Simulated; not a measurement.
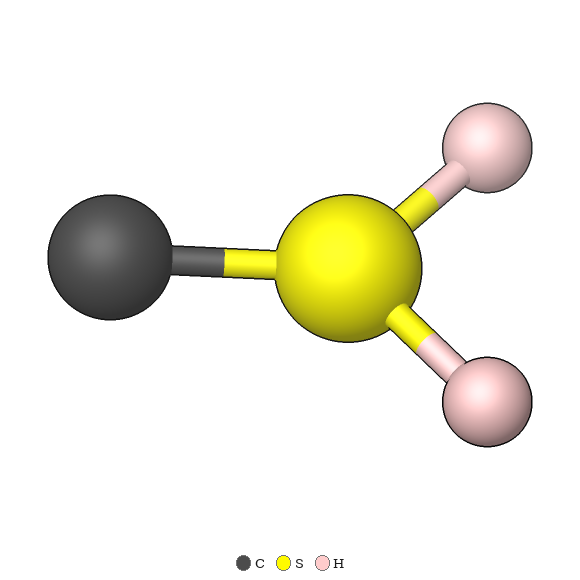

The geometry was computed by an optimisation with PBE0-D4/def2-TZVP. No frequency run is at hand to confirm it as a minimum. Method: RKS PBE0-D4/def2-TZVPP.

Q: Estimate the HOMO energy (Kohn–Sham orbital).

A: −6.23 eV.

Q: Give the LUMO energy (Kohn–Sham orbital) at this level.

A: −2.09 eV.

Timing: the PBE0-D4/def2-TZVPP run behind this (4 atoms in its input) took 0.5 s (wall time) on 2 threads of Arm Neoverse V2. The host was shared, so the time is rough. The program was a development build.
